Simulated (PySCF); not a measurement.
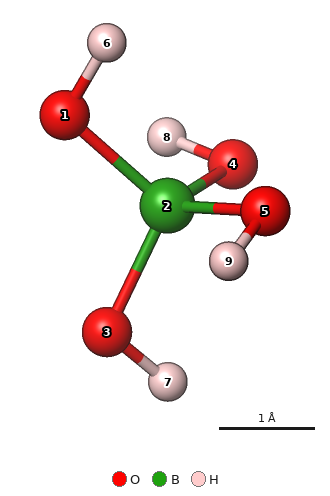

**Figure 1.** The input geometry (ball-and-stick view, seen at an oblique angle; atoms are numbered from 1 in the order of the input).

# Spin–spin coupling calculation, with input and output: BH4O4 (charge −1)

The run: spin–spin coupling calculation of BH4O4, charge −1. Method and program: B3LYP/pcJ-1 indirect spin-spin coupling, non-relativistic, gas phase (PySCF 2.14.0).

The geometry comes from this level: GFN2-xTB. Figures and captions count atoms from 1; the log counts them from 0 in places.

The input
```
{"job": {"xc": "B3LYP", "basis": "pcJ-1", "kind": "j"}, "charge": -1, "multiplicity": 1}
O      0.452047     1.378261     0.328422
B      0.001571     0.000658    -0.002532
O      1.223499    -0.831023    -0.162364
O     -0.866046    -0.541613     1.076185
O     -0.803581    -0.002880    -1.252442
H     -0.303451     1.941226     0.163362
H      0.925267    -1.738230    -0.107570
H     -0.445055    -0.286503     1.896333
H     -0.171363     0.083563    -1.965030
```

The first line tells a small driver script what to run in PySCF; the rest is the geometry in Å.

Hardware: 1 CPU thread, shared host.

Launch command:
```bash
OMP_NUM_THREADS=1 python <driver script> task.json out
```

Log
```
coarse grid: 7912 points
cycle   1  E = -327.9333537530  dE =  5.963e-01  |g| = 1.451e+00  |ddm| = 2.225e+00
cycle   2  E = -327.4856787051  dE =  4.477e-01  |g| = 2.172e+00  |ddm| = 2.352e+00
cycle   3  E = -328.3045006120  dE = -8.188e-01  |g| = 3.564e-02  |ddm| = 1.507e+00
cycle   4  E = -328.3047206264  dE = -2.200e-04  |g| = 1.004e-02  |ddm| = 3.188e-02
cycle   5  E = -328.3047350996  dE = -1.447e-05  |g| = 1.161e-03  |ddm| = 5.498e-03
cycle   6  E = -328.3047353275  dE = -2.278e-07  |g| = 4.605e-04  |ddm| = 1.202e-03
final grid: 77528 points
cycle   7  E = -328.3724704761  dE = -2.032e-04  |g| = 4.009e-03  |ddm| = 1.679e-02
cycle   8  E = -328.3724705096  dE = -3.352e-08  |g| = 2.796e-03  |ddm| = 2.912e-03
cycle   9  E = -328.3724713908  dE = -8.811e-07  |g| = 1.561e-03  |ddm| = 2.274e-03
cycle  10  E = -328.3724717626  dE = -3.718e-07  |g| = 1.188e-04  |ddm| = 8.271e-04
cycle  11  E = -328.3724717638  dE = -1.247e-09  |g| = 7.753e-05  |ddm| = 1.007e-04
cycle  12  E = -328.3724717648  dE = -9.560e-10  |g| = 6.878e-06  |ddm| = 4.361e-05
```

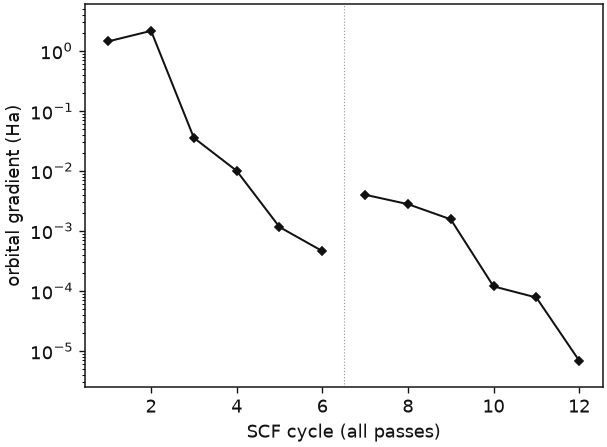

**Figure 2.** Convergence of the self-consistent field: orbital gradient against the SCF cycle. The dotted line marks the change from a coarse to the final integration grid. The first 6 cycles use a coarse grid, the final grid takes over at cycle 7, and the field converges after 12 cycles in all.

```
converged SCF energy = -328.3724717648

Indirect spin-spin couplings (Hz)
  i      j    bonds     total        FC       PSO       DSO        SD
  0 O    1 B    1     -5.678    -7.123     2.072    -0.187    -0.439
  0 O    2 O    2     18.830    19.047    -0.259     0.009     0.033
  0 O    3 O    2     -1.587    -0.425    -1.120    -0.005    -0.037
  0 O    4 O    2     -1.579    -0.422    -1.116    -0.005    -0.036
  0 O    5 H    1    -72.570   -54.494   -16.698    -0.400    -0.977
  0 O    6 H    3     -6.903    -7.056    -0.214     0.368    -0.001
  0 O    7 H    3     -0.338    -0.475     0.182    -0.083     0.038
  0 O    8 H    3      0.401     0.289     0.053     0.079    -0.020
  1 B    2 O    1     -5.681    -7.126     2.072    -0.187    -0.439
  1 B    3 O    1     -5.674    -7.120     2.072    -0.187    -0.439
  1 B    4 O    1     -5.660    -7.105     2.071    -0.187    -0.439
  1 B    5 H    2     -3.291    -3.007    -0.190    -0.141     0.047
  1 B    6 H    2     -3.282    -2.998    -0.189    -0.142     0.047
  1 B    7 H    2     -3.284    -3.000    -0.189    -0.142     0.047
  1 B    8 H    2     -3.283    -2.999    -0.189    -0.142     0.047
  2 O    3 O    2     -1.572    -0.416    -1.116    -0.005    -0.036
  2 O    4 O    2     -1.600    -0.434    -1.124    -0.005    -0.037
  2 O    5 H    3     -6.900    -7.052    -0.214     0.368    -0.001
  2 O    6 H    1    -72.570   -54.491   -16.702    -0.400    -0.978
  2 O    7 H    3      0.398     0.286     0.053     0.078    -0.020
  2 O    8 H    3     -0.341    -0.479     0.183    -0.083     0.039
  3 O    4 O    2     18.785    19.003    -0.259     0.009     0.033
  3 O    5 H    3      0.398     0.286     0.054     0.078    -0.019
  3 O    6 H    3     -0.337    -0.473     0.181    -0.082     0.038
  3 O    7 H    1    -72.576   -54.499   -16.700    -0.400    -0.978
  3 O    8 H    3     -6.870    -7.023    -0.214     0.367    -0.001
  4 O    5 H    3     -0.340    -0.477     0.182    -0.083     0.038
  4 O    6 H    3      0.396     0.284     0.054     0.077    -0.019
  4 O    7 H    3     -6.883    -7.035    -0.214     0.368    -0.001
  4 O    8 H    1    -72.585   -54.508   -16.699    -0.400    -0.977
  5 H    6 H    4      2.066     2.344     2.830    -3.113     0.006
  7 H    8 H    4      2.052     2.329     2.831    -3.114     0.006
```

Summary

```json
{"quantity": "outcome", "value": "converged"}
{"quantity": "total energy", "value": "−328.372472 hartree"}
{"quantity": "HOMO", "value": "−1.19 eV"}
{"quantity": "LUMO", "value": "5.82 eV"}
{"quantity": "wall time", "value": "15 s"}
{"quantity": "peak memory", "value": "0.74 GiB"}
```

Hardware: one thread of Intel Xeon 6975P-C. The machine was shared with other jobs.
